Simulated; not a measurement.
A series of runs on C3N (honeycomb, ordered).

The cell holds 8 atoms: 2 N and 6 C. Cell: a = 4.859 Å, b = 4.859 Å, c = 23.200 Å, α = 90.0°, β = 90.0°, γ = 120.0°. Vacuum lies along c.

```xyz
8
Lattice="4.8594 0.0000 0.0000 -2.4297 4.2084 0.0000 0.0000 0.0000 23.2000" Properties=species:S:1:pos:R:3
N     0.0000    2.8056   11.6000
N     2.4297    1.4028   11.6000
C     0.0000    1.4027   11.6000
C     1.2147    0.7013   11.6000
C    -1.2150    3.5071   11.6000
C     3.6447    0.7013   11.6000
C     1.2150    3.5071   11.6000
C     2.4297    2.8057   11.6000
```

The structure was relaxed with PBE. The runs that relaxed it are not among those shown.

G0W0 on PBE, 3×3×1 mesh, PAW set soft_1 files, bands and screening cutoff raised together. Program: an electronic-structure code.

```
               run  1000 / bands  G0W0 gap (eV)
614 bands, 67.5 eV         1.629          1.116
  168 bands, 27 eV         5.952          1.161
 70 bands, 13.5 eV         14.29          1.251
```

Question: Fit the values against 1000 / bands by a straight line and predict the withheld run, 342 bands, 45 eV (1000 / bands = 2.924). How good is the prediction?

Least squares: the means are x = 7.289 and y = 1.176 eV; Σ(x − x̄)(y − ȳ) = 0.8822 and Σ(x − x̄)² = 82.78, so the slope is 0.01066.

G0W0: 1.098 +0.01066 x eV, with an r.m.s. residual of 0.001 eV. It predicts 1.130 eV; the run gave 1.104 eV, a miss of −0.026 eV, 18 % of the range of the series. The form is too simple for this series.

With all rows in place the slope between neighbours lies between -0.009323 and +0.01876, so the series is no line and its intercept is not to be trusted.

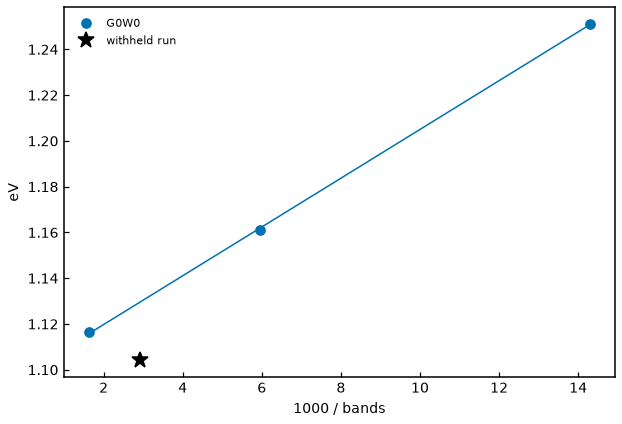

The fit and the withheld run.

Limits: not at the basis limit; coarse mesh for a sheet.

[Paths, hosts, dates, memory and timing lines, banners, echoed tables and standing remarks are left out of the program output.]

Wall times in the study that this comes from, which may hold more runs than are used here (G0W0, PBE, C3N, 8 atoms, k-mesh 3×3×1, cutoff 420 eV, contour deformation), all on 4 threads of Arm Neoverse V1, shared host:

| empty bands | screening cutoff | wall time |
| --- | --- | --- |
| 325 | 45 eV | 29 s |
| 151 | 27 eV | 10 s |
| 53 | 13.5 eV | 5.1 s |
| 597 | 67.5 eV | 79 s |

[Logs are printed without paths, hosts, clocks, repeated set-up lines and the standing remarks that a program may print on its own settings, such as how far it seeks lower states.]

[Runs of the session that timed out or met a known fault of the program may be left out.]

[Cells called generated may have been cut or substituted from an entry of the Crystallography Open Database or the Materials Project.]

[Hosts, paths, dates, database ids (printed as entryN), source tags and the programs' standing remarks are cut or masked in the printed files.]
